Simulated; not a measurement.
## SnC (honeycomb multilayer): band gap by G0W0 on PBEsol

How far does one-shot GW move the PBEsol gap of SnC (honeycomb multilayer)?

Calculated with an electronic-structure code; PBEsol, then G0W0 on it, plane waves, PAW.

### 1. The starting structure

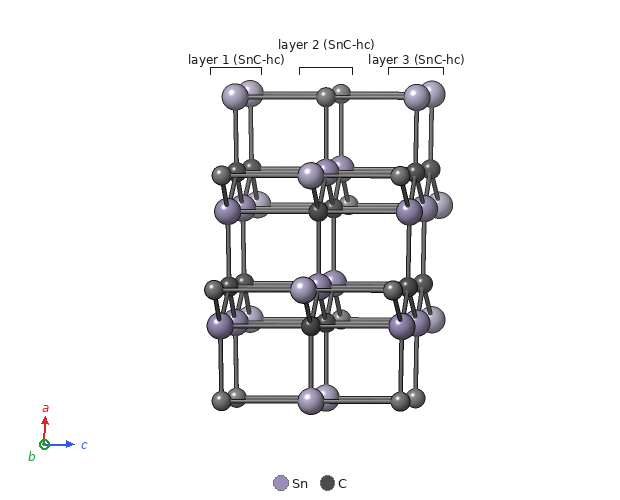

The cell as given, from the side, with the c axis across the page (tin purple, carbon dark grey). 2×2×1 cells are drawn. Some periodic images of atoms are drawn too.

The cell holds 6 atoms: 3 Sn and 3 C. Cell: a = 3.658 Å, b = 3.658 Å, c = 33.500 Å, α = 90.0°, β = 90.0°, γ = 120.0°. Regions: layer 1 (SnC-hc), 2 atoms (1 Sn and 1 C); layer 2 (SnC-hc), 2 atoms (1 Sn and 1 C); layer 3 (SnC-hc), 2 atoms (1 Sn and 1 C). Vacuum lies along c.

Coordinates:

```cif
data_structure
_symmetry_space_group_name_H-M 'P 1'
_symmetry_Int_Tables_number 1
_cell_length_a 3.6583
_cell_length_b 3.6583
_cell_length_c 33.5000
_cell_angle_alpha 90.000
_cell_angle_beta 90.000
_cell_angle_gamma 120.000
_cell_volume 388.27
loop_
_atom_site_label
_atom_site_type_symbol
_atom_site_fract_x
_atom_site_fract_y
_atom_site_fract_z
_atom_site_occupancy
Sn1 Sn 0.33333 0.66667 0.42337 1
C2 C 0.66667 0.33333 0.42458 1
Sn3 Sn 0.66667 0.33333 0.50000 1
C4 C 0.33333 0.66667 0.50000 1
Sn5 Sn 0.33333 0.66667 0.57663 1
C6 C 0.66667 0.33333 0.57542 1
```

The structure was relaxed with PBEsol-D3(BJ). The runs that relaxed it are not among those shown. The Coulomb interaction is cut off across the vacuum.

The logs state that the PAW files were generated under PBE.

### 2. The PBEsol band structure

Levels along a band path and on the mesh show where this functional puts the band edges.

This step: DFT, PBEsol, plane waves, PAW; PAW set soft_1.

Contents of input.yaml:

```yaml
crystal:
  lattice:
    - [3.6582831931, 0.0, 0.0]
    - [-1.8291415966, 3.1681661795, 0.0]
    - [0.0, 0.0, 33.5]
  atoms:
    - { symbol: Sn, position: [0.3333333333, 0.6666666667, 0.4233682527] }
    - { symbol: C, position: [0.6666666667, 0.3333333333, 0.4245839121] }
    - { symbol: Sn, position: [0.6666666667, 0.3333333333, 0.5] }
    - { symbol: C, position: [0.3333333333, 0.6666666667, 0.5] }
    - { symbol: Sn, position: [0.3333333333, 0.6666666667, 0.5766317473] }
    - { symbol: C, position: [0.6666666667, 0.3333333333, 0.5754160879] }
  periodic: [true, true, false]
kpoints:
  mp_grid: { grid: [6, 6, 1] }
  band_path:
    path:
      - [0, 0, 0]
      - [0.5, 0, 0]
      - [0.3333333333333, 0.3333333333333, 0]
      - [0, 0, 0]
    npoints: 10
hamiltonian:
  xc: pbesol
  pseudopotentials: { kind: paw, paw: { folder: soft_1 }, xc_functional: pbe }
scf:
  occupations: { method: fermi_dirac, width: 0.02 }
  n_extra_bands: 6
output:
  eigenvalues: true
  write_density: true
  write_potential: true
  elf: true
  volumetric_format: npy
```

On the command line:

```console
$ dft run input.yaml --threads 4 --pin off --max-ram 17510MiB --backend cpu --events-out ev --progress --plain --runs-dir out
```

Numbers of over 12 decimals in the logs are rounded to 6 here.

The log of the run:

```text
scf.n_extra_bands = 6 over 27 filled bands (N_el = 54.0): the run solves 33 bands
Engine: dft, aarch64-unknown-linux-gnu
Pseudopotentials: kind: paw
Pseudopotential: Sn, paw, valence charge 14, recommended cutoff 420 eV (normal), soft_1/Sn.paw
Pseudopotential: C, paw, valence charge 4, recommended cutoff 420 eV (normal), soft_1/C.paw
Functional definition: PBEsol
  exchange = pbesol_x
  correlation = pbesol_c
Crystal: 6 atoms, lattice volume = 388.267 Å³
Basis set: ecut = 420 eV, 7479 PW (Γ)
Bands: 33, of which v1, the nominal top of the filled ones, is band 27 counted from 1 (26 counted from 0)
Symmetry: 12 space group operations
Space group: P-6m2 (ITA 187), of the structure as read, at distance tolerance 7.3e-5 Å
k-points: 7 of 36 (time reversal used)
Non-local potential: Sn, projectors of the file, l = 0: 2, l = 1: 2, l = 2: 2, l = 3: 1
Non-local potential: C, projectors of the file, l = 0: 2, l = 1: 2, l = 2: 1
PAW form: soft (Blöchl's): semilocal exchange-correlation on the pseudo side does not see the compensation charge
PAW frozen core: Sn, regenerated for the run's functional, and the local potential with it (the file was generated under x = pbe(κ = 0.804, μ = 0.219515), c = pbe(β = 0.066725))
PAW frozen core: C, regenerated for the run's functional, and the local potential with it (the file was generated under x = pbe(κ = 0.804, μ = 0.219515), c = pbe(β = 0.066725))
PAW one-centre angular grid: Sn, 590 points (default); XC on 64 Gauss nodes
PAW one-centre angular grid: C, 110 points (default); XC on 64 Gauss nodes
Initial density: superposition of atomic densities (neutral atoms: chi_scale 0, normalization atom)
Initial wavefunctions: pseudopotential atomic-orbital guess
Functional: x = pbesol(κ = 0.804, μ = 0.123457), c = pbesol(β = 0.046)
SCF iter   1: F=—  HF=-18588.551078 eV  |F-HF|=—  |Δ(HF+E_count)|=         —  Δρ=5.79e-2  dr2=2.26e1  ethr=3.10e-3  ⟨swp⟩=13.9  Hψ=1618  notcnv=0
preconditioner: auto → Resta (q_TF=auto, 1.964 Å⁻¹)  ε∞=1.6  [insulator: Δε(μ)=1.793 eV  Ē_g=17.389 eV  σ=0.020 eV  W_gap=1.00  n_scr=20 (ndim 8)  ℏωp=13.8 eV  f_vac=0.709  D(μ)=0.00/eV (n_scr^D=0)  ε∞_Penn≈1.6  vacuum switching on, ρ_ref=2.2e-2 e/Å³]
SCF iter   2: F=—  HF=-18583.187509 eV  |F-HF|=—  |Δ(HF+E_count)|=    5.36e0  Δρ=2.52e-2  dr2=3.88e0  ethr=3.10e-3  ⟨swp⟩=5.4  Hψ=726  notcnv=0  defer=10
preconditioner: auto → LDOS  [insulator: Δε(μ)=0.105 eV  Ē_g=17.806 eV  σ=0.020 eV  W_gap=0.81  n_scr=20 (ndim 8)  ℏωp=13.8 eV  f_vac=0.718  D(μ)=0.81/eV (n_scr^D=6)  ε∞_Penn≈1.6  β→1.0]
SCF iter   3: F=—  HF=-18582.471341 eV  |F-HF|=—  |Δ(HF+E_count)|=   7.16e-1  Δρ=5.81e-3  dr2=3.36e-1  ethr=3.10e-3  ⟨swp⟩=4.4  Hψ=612  notcnv=0  defer=10
SCF iter   4: F=—  HF=-18582.427729 eV  |F-HF|=—  |Δ(HF+E_count)|=   4.36e-2  Δρ=2.40e-3  dr2=8.48e-2  ethr=6.22e-4  ⟨swp⟩=4.9  Hψ=550  notcnv=0  defer=10
SCF iter   5: F=—  HF=-18582.410857 eV  |F-HF|=—  |Δ(HF+E_count)|=   1.69e-2  Δρ=1.02e-3  dr2=1.93e-2  ethr=1.57e-4  ⟨swp⟩=3.6  Hψ=486  notcnv=0  defer=10
SCF iter   6: F=—  HF=-18582.408481 eV  |F-HF|=—  |Δ(HF+E_count)|=   2.38e-3  Δρ=1.81e-4  dr2=4.19e-4  ethr=3.57e-5  ⟨swp⟩=4.1  Hψ=515  notcnv=0  defer=10
SCF iter   7: F=—  HF=-18582.408334 eV  |F-HF|=—  |Δ(HF+E_count)|=   1.48e-4  Δρ=6.63e-5  dr2=5.47e-5  ethr=7.75e-7  ⟨swp⟩=3.3  Hψ=537  notcnv=0  defer=10
SCF iter   8: F=—  HF=-18582.408317 eV  |F-HF|=—  |Δ(HF+E_count)|=   1.67e-5  Δρ=2.01e-5  dr2=1.41e-6  ethr=1.01e-7  ⟨swp⟩=3.4  Hψ=472  notcnv=0  defer=10
SCF iter   9: F=—  HF=-18582.408317 eV  |F-HF|=—  |Δ(HF+E_count)|=   3.74e-7  Δρ=8.53e-6  dr2=3.62e-7  ethr=2.62e-9  ⟨swp⟩=3.3  Hψ=606  notcnv=0  defer=10
SCF iter  10: F=-18582.408316 eV  HF=-18582.408317 eV  |F-HF|=2.68e-8  |Δ(HF+E_count)|=   1.17e-7  Δρ=2.11e-6  dr2=2.83e-8  ethr=1.85e-10  ⟨swp⟩=19.4  Hψ=1210  notcnv=0
SCF 1 converged in 10 iterations: F = -18582.408316 eV  dr2 = 2.83e-8
  greatest PAW one-centre occupation: 0.993 electrons in one spin orbital (limit 2), on the Sn atom at site 2 (counted from 0), in its partial waves of l = 2
NSCF: frozen V_eff on 31 k-points
WARN: The output density's exchange-correlation potential varies sharply where the density is thin. Do not read a vacuum level from v_tot or v_xc, or from such a field of the output density. On a cell that repeats whose density bears no net charge and no dipole along the vacuum's axis use v_es (v_loc + v_h of the components); under efield.dipole_correction with no amplitude use v_es + v_field, which holds any externa [...]
SCF converged after 10 iterations
Free energy (F): -18582.408316 eV
Harris-Foulkes:  -18582.408317 eV  (|F-HF|=2.68e-8)
Internal energy: -18582.408316 eV  (E = F + TS)
E sigma→0 (E₀):  -18582.408316 eV
Entropy (-TS):   -0.000001 eV (-0.000 meV/atom)
Fermi energy:    -4.022380 eV
--- Per-component energies (eV) ---
  E_band       = -999.048647
  E_kinetic    = 761.913937
  E_local      = -137771.311122  (includes V_loc(G=0)·N_el)
  E_nonlocal   = 513.015522
  E_hartree    = 68455.169925
  E_xc         = -511.820520
  E_vxc        = -411.943756  (∫ρ·V_xc dr)
  E_paw        = -13180.906924  (= ΣΔE_a)
  E_vpaw       = -1001.084698  (= ΣTr[D̂ρ^β])
  E_aug_tail   = 0.000918  (compensation charges beyond the density's cutoff)
  E_ewald      = 63150.612128
  E_core_change = 0.917820  (= ΣΔE_core)
  E_smearing   = -0.000001  (= −TS)
  E_closure    = -0.000000  (closes the sum)
  Σ components = -18582.408316   (vs F -18582.408316, Δ=0.00e0)
--- Band table (eV; the first three rows and the last of 7) ---
  k-point 0: bands = [... 23 lower, -5.3699, -5.3699, -4.7946, -4.7946, -3.8050, -3.2477, -2.0746, -1.0193 (-1.0198°), ... 2 higher]
  k-point 1: bands = [... 23 lower, -6.2171, -5.9379, -5.2522, -4.3828, -2.5060, -2.0373, -1.8444, -0.6315 (-0.6317°), ... 2 higher]
  k-point 2: bands = [... 23 lower, -6.8192, -6.0427, -5.5694, -4.5977, -2.7200, -2.3211, -1.5431, -0.4779, ... 2 higher]
  k-point 6: bands = [... 23 lower, -8.1569, -6.1796, -6.0927, -4.2702, -1.9715, -0.8169, 0.7201, 0.7971, ... 2 higher]
  ° read free of the cell's end (the report's vacuum.weakly_bound_levels)
```

Run time: 9.4 s. Hardware: 4 threads of Arm Neoverse V1, shared host; peak memory 0.75 GiB; 36 s of CPU time.

Reading the cycles: dr2 is the Hartree energy of the density residual (eV), the measure of convergence; HF is the Harris–Foulkes estimate of the energy, which meets the free energy F at convergence.

This step gave:

- filled bands: 27
- gap: 0.4262 eV
- valence top at: k = (0.133, 0.133, 0.000)
- conduction bottom at: Γ
- least direct gap: 0.9895 eV
- cell height: 33.5 Å
- thickness between outer atoms: 5.134 Å
- ionisation potential (top face): 4.231 eV
- electron affinity (top face): 3.805 eV

Over mesh and path the gap is 0.426 eV, from k = (0.133, 0.133, 0.000) to k = Γ. The least direct gap found is 0.990 eV, at k = Γ. The program's warnings for this run: xc potential rough in thin density.

The electronic bands at the labelled points (eV, zero at the top of the highest nominally filled band):

| point | band 24 | band 25 | band 26 | band 27 | band 28 | band 29 | band 30 | band 31 |
| --- | --- | --- | --- | --- | --- | --- | --- | --- |
| Γ | -1.14 | -1.14 | -0.56 | -0.56 | 0.43 | 0.98 | 2.16 | 3.21 |
| M | -2.95 | -2.15 | -1.14 | -0.84 | 1.52 | 1.58 | 2.37 | 3.29 |
| K | -3.93 | -1.95 | -1.86 | -0.04 | 2.26 | 3.41 | 4.95 | 5.03 |
| Γ | -1.14 | -1.14 | -0.56 | -0.56 | 0.43 | 0.98 | 2.16 | 3.21 |

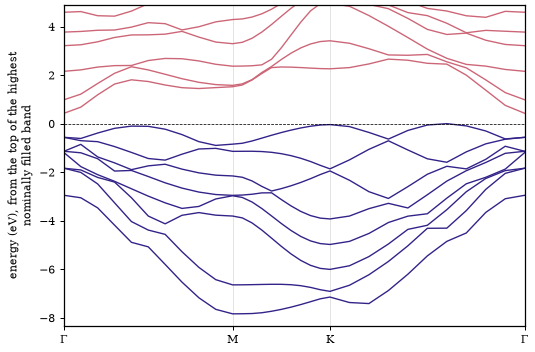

Electronic bands along the path; lines of filled and empty bands in two colours.

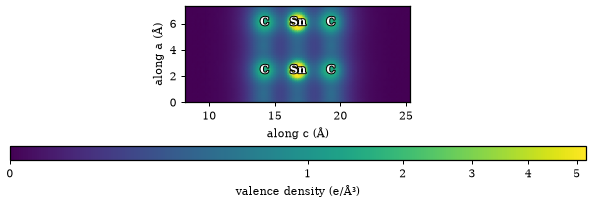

Valence density in the ca plane at fractional y = 0.333, with atoms of C and Sn within 0.2 Å of it. It is the smooth field of the valence electrons, not physical close to the nuclei. The colour scale is stretched toward low values. The far vacuum is left out of the map.

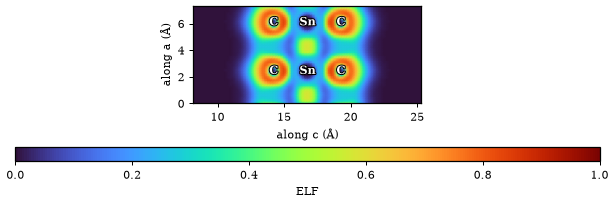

ELF in the ca plane at fractional y = 0.333, with atoms of C and Sn within 0.2 Å of it. It is the smooth field of the valence electrons, not physical close to the nuclei. The far vacuum is left out of the map.

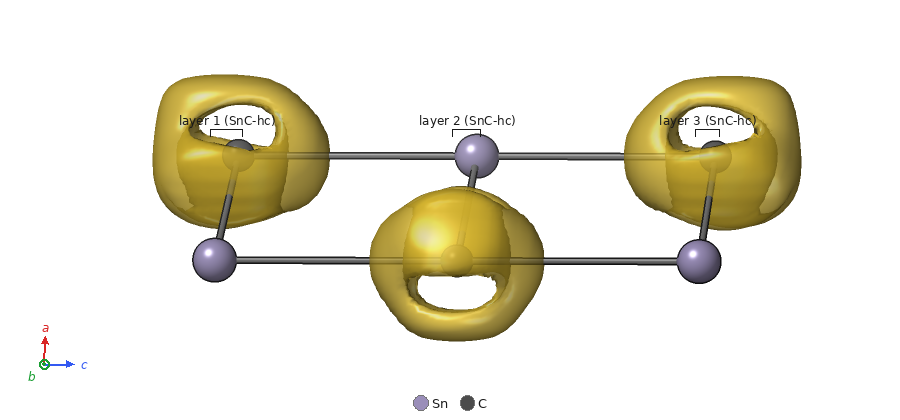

Surface of ELF = 0.76.

### 3. G0W0 on the 6×6×1 mesh

G0W0 replaces the xc potential by a self-energy built once from the orbitals of the start. Levels are corrected in the window of bands that the input names, at points of the mesh.

This step: G0W0 on PBEsol, plane waves, PAW; PAW set soft_1.

input.yaml, the sections that differ from step 2:

```yaml
kpoints:
  mp_grid: { grid: [6, 6, 1] }
scf:
  occupations: { method: fixed }
  convergence: { dr2_threshold: 1.0e-10 }
gw:
  n_empty_bands: 462
  ecut_chi: 65.0
  qp_bands: [v2, c2]
  qp_kpoints: band_edges
  screening: { model: contour_deformation }
# crystal, hamiltonian: as in step 2
# output: removed
```

The log of the run:

```text
[...]
Crystal: 6 atoms, lattice volume = 388.267 Å³
Basis set: ecut = 420 eV, 7479 PW (Γ)
Bands: 33, of which v1, the nominal top of the filled ones, is band 27 counted from 1 (26 counted from 0)
Symmetry: 12 space group operations
[...]
k-points: 7 of 36 (time reversal used)
[...]
SCF iter   1: F=—  HF=-18588.550986 eV  |F-HF|=—  |Δ(HF+E_count)|=         —  Δρ=5.78e-2  dr2=2.26e1  ethr=3.10e-3  ⟨swp⟩=7.0  Hψ=1185  notcnv=0  defer=26
[...]
SCF iter  13: F=-18582.408316 eV  HF=-18582.408316 eV  |F-HF|=1.31e-10  |Δ(HF+E_count)|=  5.17e-10  Δρ=1.10e-7  dr2=3.88e-11  ethr=1.00e-12  ⟨swp⟩=23.6  Hψ=1621  notcnv=0
SCF 1 converged in 13 iterations: F = -18582.408316 eV  dr2 = 3.88e-11
[...]
NSCF: frozen V_eff on 7 k-points
G₀W₀ screening: q 1/7
[... further progress lines ...]
SCF converged after 13 iterations
Free energy (F): -18582.408316 eV
[...]
Internal energy: -18582.408316 eV  (E = F + TS)
E sigma→0 (E₀):  -18582.408316 eV
Fermi energy:    -4.270242 eV
[...]
--- Band table (eV; the first three rows and the last of 7) ---
  k-point 0: bands = [... 23 lower, -5.3700, -5.3700, -4.7946, -4.7946, -3.8051, -3.2478, -2.0746, -1.0193 (-1.0198°), ... 2 higher]
  k-point 1: bands = [... 23 lower, -6.2172, -5.9380, -5.2523, -4.3829, -2.5061, -2.0374, -1.8445, -0.6315 (-0.6318°), ... 2 higher]
  k-point 2: bands = [... 23 lower, -6.8193, -6.0428, -5.5695, -4.5978, -2.7201, -2.3212, -1.5432, -0.4780, ... 2 higher]
  k-point 6: bands = [... 23 lower, -8.1570, -6.1797, -6.0928, -4.2702, -1.9716, -0.8170, 0.7200, 0.7970, ... 2 higher]
  ° read free of the cell's end (the report's vacuum.weakly_bound_levels)
--- G₀W₀: contour deformation, 7 samples at zero and on the imaginary axis and 2 off it, 36 q-points, 462 empty bands' worth ---
  eigenvalues of the whole cell's RPA ε∞ on this k-mesh (on a slab, of 1 + 4πα/V) = 1.2281, 4.3819, 4.3819; static W/v taken at q = 0 is 0.417210
  bands read: the sum over 489 bands ends inside a degenerate multiplet in 1 slot, whose members it reads at an even weight; the widest, k=0: bands 489 to 490 (counted from 1) at 1/2 each
  gw.qp_kpoints: band_edges: 7 of 7 stored k-points solved, in 1 pass; an edge of the gap read off the rows below is read off those points alone
    ik  band        ε_KS         Σx   Σc(E_QP)       V_xc       Z   E_QP_lin       E_QP  E_QP is
     0    26     -4.7946   -18.4746     1.7891   -16.5993  0.7330    -4.8810    -4.8808  root
     0    27     -4.7946   -18.4746     1.7891   -16.5993  0.7330    -4.8810    -4.8808  root
     0    28     -3.8051   -11.6339    -3.3874   -15.7821  0.7537    -3.0215    -3.0443  root
     0    29     -3.2478   -10.2279    -3.2960   -14.1272  0.7508    -2.6301    -2.6444  root
     1    26     -5.2523   -18.2224     1.9354   -16.1674  0.7305    -5.3724    -5.3719  root
     1    27     -4.3829   -16.2765     1.6187   -14.5500  0.7242    -4.4910    -4.4906  root
     1    28     -2.5061   -10.7653    -3.7122   -15.2293  0.7499    -1.7265    -1.7543  root
     1    29     -2.0374    -9.4677    -3.4457   -13.5261  0.7387    -1.4074    -1.4246  root
     2    26     -5.5695   -15.7035     1.9573   -13.4971  0.7088    -5.8215    -5.8186  root
     2    27     -4.5978   -16.4724     1.8077   -14.5377  0.7189    -4.7254    -4.7248  root
     2    28     -2.7201    -9.1200    -3.6969   -13.4216  0.7631    -2.0999    -2.1153  root
     2    29     -2.3212    -8.6221    -3.6346   -12.8089  0.7464    -1.7558    -1.7690  root
     3    26     -5.3725   -16.2423     2.0108   -14.0372  0.7109    -5.5683    -5.5668  root
     3    27     -5.0760   -15.8572     1.6431   -14.0229  0.7186    -5.2686    -5.2672  root
     3    28     -2.7104    -9.7140    -3.5367   -13.8671  0.7559    -2.0780    -2.0939  root
     3    29     -2.6539    -8.8770    -3.5763   -12.9948  0.7530    -2.1001    -2.1125  root
     4    26     -5.6791   -15.5999     1.9935   -13.3471  0.7083    -5.9413    -5.9384  root
     4    27     -4.2874   -16.6326     1.7608   -14.7759  0.7203    -4.3835    -4.3832  root
     4    28     -1.7448    -7.6190    -3.5993   -11.7141  0.7386    -1.2376    -1.2491  root
     4    29     -1.3797    -8.3185    -3.6152   -12.5043  0.7343    -0.7921    -0.8091  root
     5    26     -5.1369   -16.3817     1.9107   -14.3109  0.7133    -5.2980    -5.2970  root
     5    27     -4.7904   -15.9926     1.7027   -14.1139  0.7191    -4.9677    -4.9665  root
     5    28     -1.7826    -8.2233    -3.5339   -12.2616  0.7401    -1.2665    -1.2782  root
     5    29     -1.5949    -8.5515    -3.7156   -12.8305  0.7324    -1.0164    -1.0315  root
     6    26     -6.0928   -16.3299     2.1277   -14.0044  0.7031    -6.2925    -6.2906  root
     6    27     -4.2702   -16.5074     1.6604   -14.7305  0.7193    -4.3872    -4.3868  root
     6    28     -1.9716    -7.8087    -3.5429   -11.8096  0.7461    -1.5039    -1.5136  root
     6    29     -0.8170    -8.4583    -4.0271   -13.0875  0.7056    -0.1925    -0.2149  root
```

Run time: 7.4 min. Hardware: 4 threads; peak memory 5.3 GiB.

Numbers from this step:

```
bands summed                                    : 489
plane waves in the screening matrix             : 507
q-points in the mesh                            : 36
G0W0 gap over the corrected points              : 1.339 eV
k of the valence top                            : 0.1667, 0.1667, 0
k of the conduction bottom                      : 0, 0, 0
starting gap on the mesh                        : 0.4651 eV
Z at the valence top                            : 0.7203
Z at the conduction bottom                      : 0.7537
least direct G0W0 gap over the corrected points : 1.837 eV
```

Over all 7 irreducible mesh points the G0W0 gap is 1.339 eV, from k = (0.167, 0.167, 0.000) to k = Γ. The PBEsol gap of this run on the mesh is 0.465 eV. Other states bound it: the two that bound the G0W0 gap lie 0.482 eV apart in PBEsol, so state for state the correction is 1.339 − 0.482 = +0.857 eV, while gap against gap it is 1.339 − 0.465 = +0.874 eV.

Labels follow the order of the start: v1 is the top filled band, c1 the lowest empty one; levels that stay degenerate share a row, the window can cut a multiplet, doubted levels are not marked in this list, bands outside the window were not corrected, and the list may be a part of the corrected levels. The levels before and after the correction (eV, zero at the valence-band top of each column):

|  | conduction bottom | valence top |
| --- | --- | --- |
| Kohn-Sham | 0.47 | 0.00 |
| G0W0 | 1.34 | 0.00 |

|  | level | occupation | energy (eV) |
| --- | --- | --- | --- |
| Kohn-Sham | Γ v2-v1 | 2 | -0.524 |
| Kohn-Sham | Γ c1 | 0 | 0.465 |
| Kohn-Sham | Γ c2 | 0 | 1.022 |
| Kohn-Sham | (0.167 0.167 0) v2 | 2 | -1.409 |
| Kohn-Sham | (0.167 0.167 0) v1 | 2 | -0.017 |
| Kohn-Sham | (0.167 0.167 0) c1 | 0 | 2.525 |
| Kohn-Sham | (0.167 0.167 0) c2 | 0 | 2.891 |
| G0W0 | Γ v2-v1 | 2 | -0.498 |
| G0W0 | Γ c1 | 0 | 1.339 |
| G0W0 | Γ c2 | 0 | 1.739 |
| G0W0 | (0.167 0.167 0) v2 | 2 | -1.555 |
| G0W0 | (0.167 0.167 0) v1 | 2 | 0.000 |
| G0W0 | (0.167 0.167 0) c1 | 0 | 3.134 |
| G0W0 | (0.167 0.167 0) c2 | 0 | 3.574 |

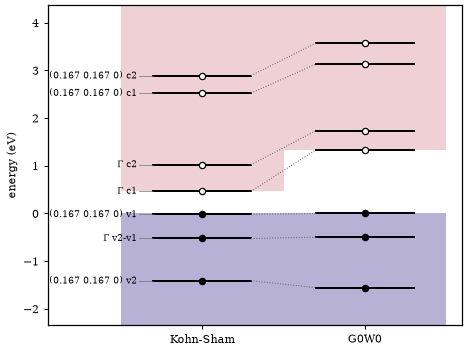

Levels before and after the correction. Shaded: valence and conduction bands. Filled marks are occupied levels, open marks empty ones.

The parts of the quasiparticle energy for the two states that bound the G0W0 gap, in eV on the run's own scale (QP = start + Σx + Σc − Vxc, with Σc at the quasiparticle energy):

| edge | k | band | start | Σx | Σc | Vxc | Z | QP |
| --- | --- | --- | --- | --- | --- | --- | --- | --- |
| valence top | (0.167, 0.167, 0.000) | 27 | −4.287 | −16.633 | 1.761 | −14.776 | 0.720 | −4.383 |
| conduction bottom | Γ | 28 | −3.805 | −11.634 | −3.387 | −15.782 | 0.754 | −3.044 |

(Part 1 of 2 ends here.)

[Paths, hosts, dates, memory and timing lines, banners, echoed tables and standing remarks are left out of the program output.]

[Logs are printed without paths, hosts, clocks, repeated set-up lines and the standing remarks that a program may print on its own settings, such as how far it seeks lower states.]

[Runs of the session that timed out or met a known fault of the program may be left out.]

[Cells called generated may have been cut or substituted from an entry of the Crystallography Open Database or the Materials Project.]

[Hosts, paths, dates, database ids (printed as entryN), source tags and the programs' standing remarks are cut or masked in the printed files.]
